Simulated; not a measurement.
**Phonons of Re (P6_3/mmc, 2 atoms in the cell) against volume**

Aim: how do the optical modes of Re (P6_3/mmc, 2 atoms in the cell) move with volume?

Program: an electronic-structure code. Level of theory: DFT PBEsol, scalar-relativistic, plane waves, PAW; PAW set soft_1. Results are calculated unless marked as measured.

**1. Set-up**

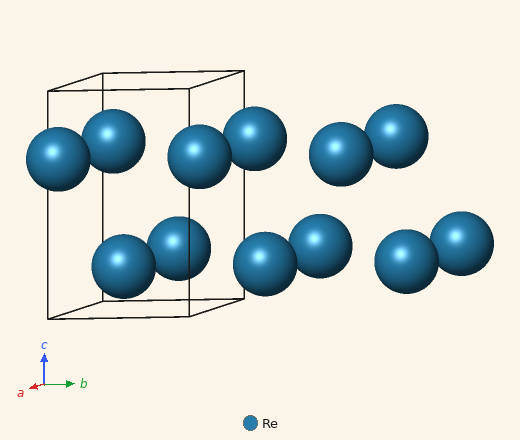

The starting structure, seen slightly off an axis (rhenium blue). 2×3×1 cells are drawn.

**2. Bringing the structure to rest**

Harmonic phonons are second derivatives at a point where the forces vanish, and they are wanted at zero stress, so atoms and cell are relaxed first.

Input file input.yaml:

```yaml
crystal:
  lattice:
    - [2.7608, 0.0, 0.0]
    - [-1.3804, 2.3909229348, 0.0]
    - [0.0, 0.0, 4.4582]
  atoms:
    - { symbol: Re, position: [0.33333333, 0.66666667, 0.25] }
    - { symbol: Re, position: [0.66666667, 0.33333333, 0.75] }
kpoints:
  mp_grid: { grid: [18, 18, 10] }
hamiltonian:
  xc: pbesol
  pseudopotentials: { kind: paw, paw: { folder: soft_1 }, xc_functional: pbe }
scf:
  occupations: { method: gaussian, width: 0.1 }
output:
  forces: true
  stress: true
  eigenvalues: true
  write_density: true
  write_potential: true
  elf: true
  volumetric_format: npy
relax:
  adjacent_minimum: "off"
  f_tol: 0.005
  max_steps: 80
  cell: { stress_tol: 0.05 }
```

Run with:

```
dft run input.yaml --threads 4 --pin off --max-ram 10240MiB --backend cpu --events-out ev --progress --plain --runs-dir out
```

Numbers of over 12 decimals in the logs are rounded to 6 here.

The log of the run:

```text
Engine: dft, x86_64-unknown-linux-gnu
Pseudopotentials: kind: paw
Pseudopotential: Re, paw, valence charge 15, recommended cutoff 420 eV (normal), soft_1/Re.paw
Functional definition: PBEsol
  exchange = pbesol_x
  correlation = pbesol_c
Crystal: 2 atoms, lattice volume = 29.428 Å³
Basis set: ecut = 420 eV, 573 PW (Γ), exchange–correlation on 40×40×60 points (8 copies of the dense FFT grid, shifted against one another)
Bands: 19, of which v1, the nominal top of the filled ones, is band 15 counted from 1 (14 counted from 0)
Symmetry: 24 space group operations
Space group: P63/mmc (ITA 194), of the structure as read, at distance tolerance 3.1e-5 Å
k-points: 222 of 3240
Non-local potential: Re, projectors of the file, l = 0: 3, l = 1: 2, l = 2: 2, l = 3: 1
PAW form: soft (Blöchl's): semilocal exchange-correlation on the pseudo side does not see the compensation charge
PAW frozen core: Re, regenerated for the run's functional, and the local potential with it (the file was generated under x = pbe(κ = 0.804, μ = 0.219515), c = pbe(β = 0.066725))
PAW one-centre angular grid: Re, 590 points (default); XC on 64 Gauss nodes
Initial density: superposition of atomic densities (chi_scale 0.1, normalization cell)
Initial wavefunctions: pseudopotential atomic-orbital guess
Functional: x = pbesol(κ = 0.804, μ = 0.123457), c = pbesol(β = 0.046)
SCF iter   1: F=—  HF=-21477.182430 eV  |F-HF|=—  |Δ(HF+E_count)|=         —  Δρ=6.25e-2  dr2=1.08e0  ethr=3.10e-3  ⟨swp⟩=4.7  Hψ=16898  notcnv=0
preconditioner: auto → none  [metal: Δε(μ)=0.005 eV  Ē_g=6.409 eV  σ=0.100 eV  W_gap=0.03  n_scr=8 (ndim 8)  ℏωp=25.6 eV  f_vac=0.000  D(μ)=1.54/eV (n_scr^D=22)  sad-step TF]
SCF iter   2: F=—  HF=-21476.889892 eV  |F-HF|=—  |Δ(HF+E_count)|=   2.93e-1  Δρ=3.65e-2  dr2=3.53e-1  ethr=3.10e-3  ⟨swp⟩=2.0  Hψ=6811  notcnv=0  defer=14
SCF iter   3: F=—  HF=-21476.753395 eV  |F-HF|=—  |Δ(HF+E_count)|=   1.36e-1  Δρ=1.75e-3  dr2=3.22e-4  ethr=1.18e-3  ⟨swp⟩=3.0  Hψ=8159  notcnv=0  defer=13
SCF iter   4: F=—  HF=-21476.753747 eV  |F-HF|=—  |Δ(HF+E_count)|=   3.52e-4  Δρ=2.26e-4  dr2=1.48e-5  ethr=1.07e-6  ⟨swp⟩=2.1  Hψ=6191  notcnv=0  defer=13
SCF iter   5: F=—  HF=-21476.753743 eV  |F-HF|=—  |Δ(HF+E_count)|=   3.93e-6  Δρ=3.66e-5  dr2=2.76e-7  ethr=4.92e-8  ⟨swp⟩=2.0  Hψ=5739  notcnv=0  defer=13
SCF iter   6: F=-21476.753743 eV  HF=-21476.753743 eV  |F-HF|=3.53e-9  |Δ(HF+E_count)|=   2.34e-8  Δρ=7.58e-6  dr2=1.14e-8  ethr=3.33e-10  ⟨swp⟩=8.3  Hψ=25521  notcnv=0
SCF 1 converged in 6 iterations: F = -21476.753743 eV  dr2 = 1.14e-8
  greatest PAW one-centre occupation: 0.999 electrons in one spin orbital (limit 2), on the Re atom at site 1 (counted from 0), in its partial waves of l = 0
relax step   1: F+E_penalty+E_count = -21476.75374274 eV  Δ(F+E_penalty+E_count) = +0.000e0 eV  max|allowed force component| = 7.633e-17 eV/Å  Δτ_max = 0.0000 Å  P = -4.135 GPa  Ω = 29.428 Å³  (6 SCF iters, dr2 threshold 1.00e-7 eV, accepted)
Crystal: 2 atoms, lattice volume = 28.323 Å³
Basis set: ecut = 420 eV, 549 PW (Γ), exchange–correlation on 40×40×60 points (8 copies of the dense FFT grid, shifted against one another)
Initial density: handed on by an earlier stage of this run
Initial wavefunctions: those handed on with the density
iter 1 solved again at ethr=5.94e-7 eV; its pass at ethr=3.10e-3 eV (dr2=1.78e-4 eV) is discarded
SCF iter   1: F=—  HF=-21476.730842 eV  |F-HF|=—  |Δ(HF+E_count)|=         —  Δρ=1.31e-3  dr2=1.95e-4  ethr=5.94e-7  ⟨swp⟩=2.1  Hψ=25900  notcnv=0
preconditioner: auto → none  [metal: Δε(μ)=0.003 eV  Ē_g=6.421 eV  σ=0.100 eV  W_gap=0.02  n_scr=8 (ndim 8)  ℏωp=26.1 eV  f_vac=0.000  D(μ)=1.55/eV (n_scr^D=22)]
SCF iter   2: F=—  HF=-21476.731059 eV  |F-HF|=—  |Δ(HF+E_count)|=   2.16e-4  Δρ=6.24e-4  dr2=3.67e-5  ethr=5.94e-7  ⟨swp⟩=1.0  Hψ=4220  notcnv=0
SCF iter   3: F=—  HF=-21476.731138 eV  |F-HF|=—  |Δ(HF+E_count)|=   7.95e-5  Δρ=6.06e-5  dr2=6.63e-7  ethr=1.22e-7  ⟨swp⟩=1.0  Hψ=4220  notcnv=0
iter 4 did not close the SCF: its close was put off for the readings that it lacked (scf_convergence_deferred on its scf_iter line)
SCF iter   4: F=-21476.731138 eV  HF=-21476.731138 eV  |F-HF|=5.15e-9  |Δ(HF+E_count)|=   6.13e-8  Δρ=6.92e-6  dr2=8.04e-9  ethr=2.21e-9  ⟨swp⟩=2.0  Hψ=7105  notcnv=0
iter 5 did not close the SCF: its close was put off for the readings that it lacked (scf_convergence_deferred on its scf_iter line)
SCF iter   5: F=-21476.731138 eV  HF=-21476.731138 eV  |F-HF|=4.37e-11  |Δ(HF+E_count)|=   2.51e-9  Δρ=2.24e-6  dr2=3.16e-10  ethr=2.68e-11  ⟨swp⟩=2.3  Hψ=7118  notcnv=0
SCF iter   6: F=-21476.731138 eV  HF=-21476.731138 eV  |F-HF|=7.28e-12  |Δ(HF+E_count)|=  2.91e-11  Δρ=2.81e-7  dr2=1.17e-11  ethr=1.05e-12  ⟨swp⟩=3.9  Hψ=19991  notcnv=0
SCF 2 converged in 6 iterations: F = -21476.731138 eV  dr2 = 1.17e-11
relax step   2: F+E_penalty+E_count = -21476.73113807 eV  Δ(F+E_penalty+E_count) = +2.260e-2 eV  max|allowed force component| = 1.527e-16 eV/Å  Δτ_max = 0.0000 Å  P = +11.380 GPa  Ω = 28.323 Å³  energy of the carried Pulay correction = +6.092e-4 eV  (6 SCF iters, dr2 threshold 2.00e-7 eV, rejected (line search))
Crystal: 2 atoms, lattice volume = 29.125 Å³
iter 1 solved again at ethr=4.04e-7 eV; its pass at ethr=3.10e-3 eV (dr2=1.21e-4 eV) is discarded
SCF iter   1: F=—  HF=-21476.757877 eV  |F-HF|=—  |Δ(HF+E_count)|=         —  Δρ=9.68e-4  dr2=1.15e-4  ethr=4.04e-7  ⟨swp⟩=2.3  Hψ=25511  notcnv=0
preconditioner: auto → none  [metal: Δε(μ)=0.006 eV  Ē_g=6.201 eV  σ=0.100 eV  W_gap=0.03  n_scr=8 (ndim 8)  ℏωp=25.7 eV  f_vac=0.000  D(μ)=1.61/eV (n_scr^D=22)]
SCF iter   2: F=—  HF=-21476.757993 eV  |F-HF|=—  |Δ(HF+E_count)|=   1.15e-4  Δρ=4.52e-4  dr2=2.02e-5  ethr=3.84e-7  ⟨swp⟩=1.0  Hψ=4219  notcnv=0
SCF iter   3: F=—  HF=-21476.758036 eV  |F-HF|=—  |Δ(HF+E_count)|=   4.29e-5  Δρ=5.74e-5  dr2=6.26e-7  ethr=6.72e-8  ⟨swp⟩=1.0  Hψ=4219  notcnv=0
SCF iter   4: F=—  HF=-21476.758034 eV  |F-HF|=—  |Δ(HF+E_count)|=   1.24e-6  Δρ=5.75e-6  dr2=6.29e-9  ethr=2.09e-9  ⟨swp⟩=2.0  Hψ=7108  notcnv=0
SCF iter   5: F=—  HF=-21476.758034 eV  |F-HF|=—  |Δ(HF+E_count)|=   1.91e-9  Δρ=1.75e-6  dr2=2.15e-10  ethr=2.10e-11  ⟨swp⟩=2.4  Hψ=7178  notcnv=0
SCF iter   6: F=-21476.758034 eV  HF=-21476.758034 eV  |F-HF|=7.28e-12  |Δ(HF+E_count)|=  2.18e-11  Δρ=2.31e-7  dr2=6.30e-12  ethr=1.00e-12  ⟨swp⟩=5.4  Hψ=17713  notcnv=0
SCF 3 converged in 6 iterations: F = -21476.758034 eV  dr2 = 6.30e-12
relax step   3: F+E_penalty+E_count = -21476.75803441 eV  Δ(F+E_penalty+E_count) = -4.292e-3 eV  max|allowed force component| = 6.939e-18 eV/Å  Δτ_max = 0.0000 Å  P = -0.194 GPa  Ω = 29.125 Å³  energy of the carried Pulay correction = +1.646e-4 eV  (6 SCF iters, accepted)
[...]
relax step   4: F+E_penalty+E_count = -21476.75805118 eV  Δ(F+E_penalty+E_count) = -1.677e-5 eV  max|allowed force component| = 8.095e-17 eV/Å  Δτ_max = 0.0000 Å  P = +0.004 GPa  Ω = 29.111 Å³  energy of the carried Pulay correction = +1.727e-4 eV  (6 SCF iters, accepted)
Initial wavefunctions: pseudopotential atomic-orbital guess (no wavefunctions were taken with the density)
iter 1 solved again at ethr=1.06e-8 eV; its pass at ethr=3.10e-3 eV (dr2=3.17e-6 eV) is discarded
SCF iter   1: F=—  HF=-21476.757878 eV  |F-HF|=—  |Δ(HF+E_count)|=         —  Δρ=2.76e-5  dr2=3.42e-8  ethr=1.06e-8  ⟨swp⟩=3.6  Hψ=30152  notcnv=0
SCF iter   2: F=—  HF=-21476.757878 eV  |F-HF|=—  |Δ(HF+E_count)|=   7.18e-7  Δρ=1.29e-5  dr2=6.49e-9  ethr=1.14e-10  ⟨swp⟩=2.7  Hψ=7532  notcnv=0
SCF iter   3: F=—  HF=-21476.757878 eV  |F-HF|=—  |Δ(HF+E_count)|=   1.26e-9  Δρ=1.12e-6  dr2=6.55e-11  ethr=2.16e-11  ⟨swp⟩=3.0  Hψ=7566  notcnv=0
iter 4 did not close the SCF: its close was put off for the readings that it lacked (scf_convergence_deferred on its scf_iter line)
SCF iter   4: F=-21476.757878 eV  HF=-21476.757878 eV  |F-HF|=3.64e-12  |Δ(HF+E_count)|=  5.09e-11  Δρ=2.00e-7  dr2=3.04e-12  ethr=1.00e-12  ⟨swp⟩=1.0  Hψ=4218  notcnv=0
iter 5 did not close the SCF: its close was put off for the readings that it lacked (scf_convergence_deferred on its scf_iter line)
SCF iter   5: F=-21476.757878 eV  HF=-21476.757878 eV  |F-HF|=0.00e0  |Δ(HF+E_count)|=    0.00e0  Δρ=9.67e-9  dr2=2.56e-14  ethr=1.00e-12  ⟨swp⟩=1.0  Hψ=4218  notcnv=0
iter 6 did not close the SCF: its close was put off for the readings that it lacked (scf_convergence_deferred on its scf_iter line)
SCF iter   6: F=-21476.757878 eV  HF=-21476.757878 eV  |F-HF|=3.64e-12  |Δ(HF+E_count)|=  7.28e-12  Δρ=1.48e-9  dr2=3.15e-16  ethr=1.00e-12  ⟨swp⟩=1.0  Hψ=4218  notcnv=0
iter 7 did not close the SCF: its close was put off for the readings that it lacked (scf_convergence_deferred on its scf_iter line)
SCF iter   7: F=-21476.757878 eV  HF=-21476.757878 eV  |F-HF|=3.64e-12  |Δ(HF+E_count)|=  7.28e-12  Δρ=4.31e-10  dr2=5.09e-17  ethr=1.00e-12  ⟨swp⟩=1.0  Hψ=4218  notcnv=0
SCF iter   8: F=-21476.757878 eV  HF=-21476.757878 eV  |F-HF|=7.28e-12  |Δ(HF+E_count)|=  3.64e-12  Δρ=1.79e-10  dr2=7.99e-18  ethr=1.00e-12  ⟨swp⟩=1.7  Hψ=9634  notcnv=0
SCF 5 converged in 8 iterations: F = -21476.757878 eV  dr2 = 7.99e-18
relax step   5: F+E_penalty+E_count = -21476.75787844 eV  Δ(F+E_penalty+E_count) = +1.727e-4 eV  max|allowed force component| = 9.483e-17 eV/Å  Δτ_max = 0.0000 Å  P = +0.004 GPa  Ω = 29.111 Å³  stress off target by 4.27e-3 GPa  SCF on the basis re-selected at this cell (its energy is not comparable with the rows above)  (8 SCF iters)
basis re-selected at this cell: Δ(F+E_penalty+E_count) = +1.727e-4 eV, ΔP = +0.000 GPa vs the last step (what re-selecting the basis moved, of the pressure what is left beyond the Pulay correction that the steps carried, after the strain that the cell walked since its last selection, with what the two solves' SCF thresholds leave and, on support functions, any second-order correction that the steps lacked; it is no m [...]
SCF converged after 8 iterations
Free energy (F): -21476.757878 eV
Harris-Foulkes:  -21476.757878 eV  (|F-HF|=7.28e-12)
Internal energy: -21476.749819 eV  (E = F + TS)
E sigma→0 (E₀):  -21476.753849 eV
Entropy (-TS):   -0.008059 eV (-4.030 meV/atom)
Fermi energy:    24.143475 eV
--- Per-component energies (eV) ---
  E_band       = -138.000828
  E_kinetic    = 1047.614360
  E_local      = -1530.196398  (includes V_loc(G=0)·N_el)
  E_nonlocal   = 165.147433
  E_hartree    = 533.935981
  E_xc         = -709.155960
  E_vxc        = -580.896645  (∫ρ·V_xc dr)
  E_paw        = -17152.136185  (= ΣΔE_a)
  E_vpaw       = -307.541641  (= ΣTr[D̂ρ^β])
  E_aug_tail   = 0.000102  (compensation charges beyond the density's cutoff)
  E_ewald      = -3832.425805
  E_core_change = 0.466653  (= ΣΔE_core)
  E_smearing   = -0.008059  (= −TS)
  E_closure    = -0.000000  (closes the sum)
  Σ components = -21476.757878   (vs F -21476.757878, Δ=0.00e0)
--- Forces (eV/Å), atoms counted from 1 ---
  atom   1  Re     0.00000000     0.00000000     0.00000000
  atom   2  Re     0.00000000    -0.00000000    -0.00000000
  max |Σ_I F_I| component: 1.39e-17 eV/Å
--- Stress (GPa, compression-positive) ---
        0.004018      -0.000000       0.000000
       -0.000000       0.004018      -0.000000
        0.000000      -0.000000       0.004274
  P = ⅓ Tr σ = 0.0041 GPa (0.041 kbar)
--- Band table (eV; the first three rows and the last of 222) ---
  k-point 0: bands = [... 11 lower, 22.5500, 22.5500, 23.4045, 23.4045, 24.3548, 24.3548, 24.8000, 27.5883]
  k-point 1: bands = [... 11 lower, 22.4881, 22.4881, 23.3267, 23.3267, 24.4500, 24.5292, 24.5292, 27.6047]
  k-point 2: bands = [... 11 lower, 22.3728, 22.3728, 23.1245, 23.1245, 23.6201, 24.9720, 24.9720, 27.6091]
  k-point 221: bands = [... 11 lower, 20.3782, 21.9981, 21.9981, 24.2189, 24.2189, 27.5789, 27.5789, 33.8390]
--- Relaxed structure (4 steps of the walk, 3 accepted, 1 SCFs on fresh bases) ---
  F+E_penalty+E_count = -21476.75787844 eV   max|allowed force component| = 9.483e-17 eV/Å   (the final SCF, on the basis selected at the relaxed cell)
  cell:  # Å, volume = 29.1106 Å³
    - [2.750467, 0, 0]
    - [-1.375234, 2.381974, 0]
    - [0, 0, 4.443324]
  atoms:
    - { symbol: Re, position: [0.333333, 0.666667, 0.25] }
    - { symbol: Re, position: [0.666667, 0.333333, 0.750000] }
```

The job ended after 18 s (4 threads of Intel Xeon at 2.70GHz, shared host; peak memory 0.45 GiB).

The steps of the relaxation:

```tsv
step	energy less that of the first step (eV)	largest force component (eV/Å)	pressure (GPa)	volume (Å³)
1	0.0000	0.0000	-4.14	29.43
2	0.0226	0.0000	11.38	28.32
3	-0.0043	0.0000	-0.19	29.13
4	-0.0043	0.0000	0.00	29.11
5*	-0.0041	0.0000	0.00	29.11
```

Relaxation steps marked * repeat the geometry before them on a plane-wave basis chosen anew for their cell, so energy and pressure can jump there. Relaxation step 2 was tried and not accepted.

Forces are held to the 24 operations that the run works with; a distortion that breaks them can't arise in this run.

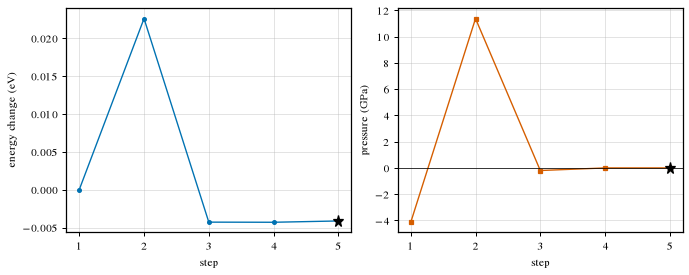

Energy and pressure along the relaxation. Stars mark steps on a basis chosen anew.

```tsv
conventional cell, symmetrised	before	after	change
a (Å)	2.761	2.750	-0.4 %
b (Å)	2.761	2.750	-0.4 %
c (Å)	4.458	4.443	-0.3 %
volume (Å³/atom)	14.71	14.56	-1.1 %
```

Final coordinates:

```cif
data_structure
_symmetry_space_group_name_H-M 'P 1'
_symmetry_Int_Tables_number 1
_cell_length_a 2.7505
_cell_length_b 2.7505
_cell_length_c 4.4433
_cell_angle_alpha 90.000
_cell_angle_beta 90.000
_cell_angle_gamma 120.000
_cell_volume 29.11
loop_
_atom_site_label
_atom_site_type_symbol
_atom_site_fract_x
_atom_site_fract_y
_atom_site_fract_z
_atom_site_occupancy
Re1 Re 0.33333 0.66667 0.25000 1
Re2 Re 0.66667 0.33333 0.75000 1
```

This step gave:

| Quantity | Value |
| --- | --- |
| pressure | 0.004103 GPa |
| volume per atom | 14.56 Å³ |
| gap on the k-mesh | 0 eV |

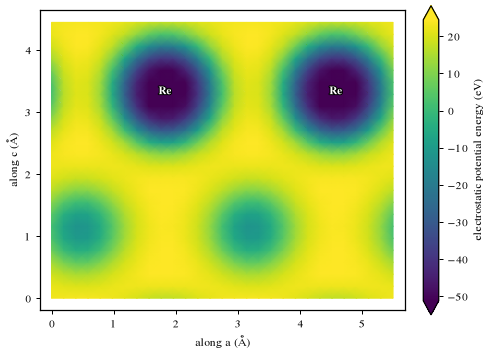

Electrostatic potential energy in the ac plane at fractional y = 0.333, with atoms of Re within 0.2 Å of it. With pseudopotentials it is smooth inside the atoms' cores, unlike the true potential.

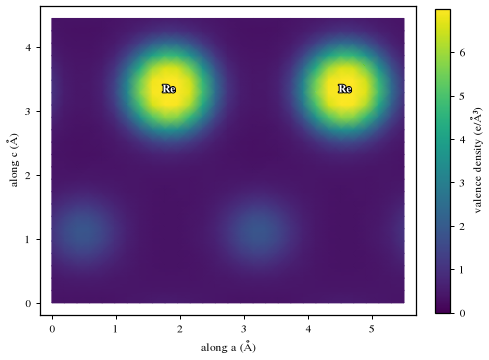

Valence density in the ac plane at fractional y = 0.333, with atoms of Re within 0.2 Å of it. It is the smooth field of the valence electrons, not physical close to the nuclei.

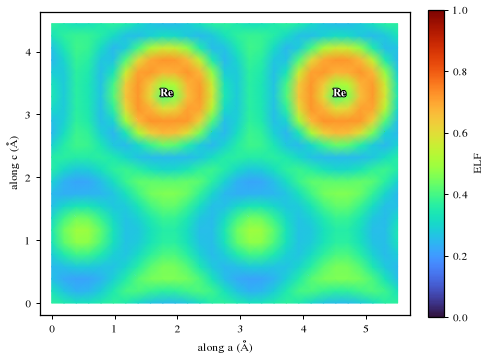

ELF in the ac plane at fractional y = 0.333, with atoms of Re within 0.2 Å of it. It is the smooth field of the valence electrons, not physical close to the nuclei.

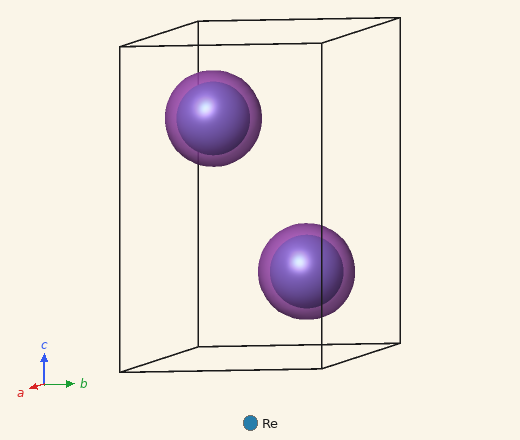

Surface of ELF = 0.65.

In this step the volume went from 14.71 to 14.56 Å³/atom.

**3. Tight relaxation**

Phonons need small forces and stress, so the relaxation is finished with tight tolerances on 18×18×12 k points.

Input file input.yaml:

```yaml
crystal:
  lattice:
    - [2.7504670541, 0.0, 0.0]
    - [-1.375233527, 2.3819743411, 0.0]
    - [0.0, 0.0, 4.4433240931]
  atoms:
    - { symbol: Re, position: [0.3333333333, 0.6666666667, 0.25] }
    - { symbol: Re, position: [0.6666666667, 0.3333333333, 0.75] }
kpoints:
  mp_grid: { grid: [18, 18, 12] }
hamiltonian:
  xc: pbesol
  pseudopotentials: { kind: paw, paw: { folder: soft_1 }, xc_functional: pbe }
scf:
  occupations: { method: methfessel_paxton, width: 0.2 }
output:
  forces: true
  stress: true
  eigenvalues: true
relax:
  adjacent_minimum: "off"
  f_tol: 0.001
  max_steps: 60
  cell: { stress_tol: 0.01 }
```

The log of the run:

```text
[...]
Crystal: 2 atoms, lattice volume = 29.111 Å³
Basis set: ecut = 420 eV, 573 PW (Γ), exchange–correlation on 40×40×60 points (8 copies of the dense FFT grid, shifted against one another)
Bands: 19, of which v1, the nominal top of the filled ones, is band 15 counted from 1 (14 counted from 0)
Symmetry: 24 space group operations
[...]
k-points: 259 of 3888
[...]
k-point 258: bands = [... 11 lower, 20.3840, 22.0051, 22.0051, 24.2284, 24.2284, 27.5864, 27.5864, 33.8478]
--- Relaxed structure (3 steps of the walk, 2 accepted, 1 SCFs on fresh bases) ---
[...]
cell:  # Å, volume = 29.1038 Å³
    - [2.750753, -2.8870513782533563e-11, 0.0]
    - [-1.375377, 2.382222, 0.0]
    - [0.0, 0.0, 4.441356]
  atoms:
    - { symbol: Re, position: [0.333333, 0.666667, 0.25] }
    - { symbol: Re, position: [0.666667, 0.333333, 0.75] }
[key lines of the parts left out:]
SCF converged after 4 iterations
Free energy (F): -21476.753772 eV
Fermi energy:    24.154679 eV
P = ⅓ Tr σ = -0.0046 GPa (-0.046 kbar)
```

It took 10 s on 4 threads; peak memory 0.46 GiB.

Little changed from the start: no atom moved by 0.005 Å and no cell edge by 0.1 %.

Numbers from this step:

- pressure: -0.004580 GPa
- volume per atom: 14.55 Å³

The forces vanish by symmetry and the pressure is -0.005 GPa, within the tolerances set. The cell now holds 14.55 Å³/atom.

[end of part 1 of 2]

[Logs are printed without paths, hosts, clocks, repeated set-up lines and the standing remarks that a program may print on its own settings, such as how far it seeks lower states.]

[Hosts, paths, dates, database ids (printed as entryN), source tags and the programs' standing remarks are cut or masked in the printed files.]
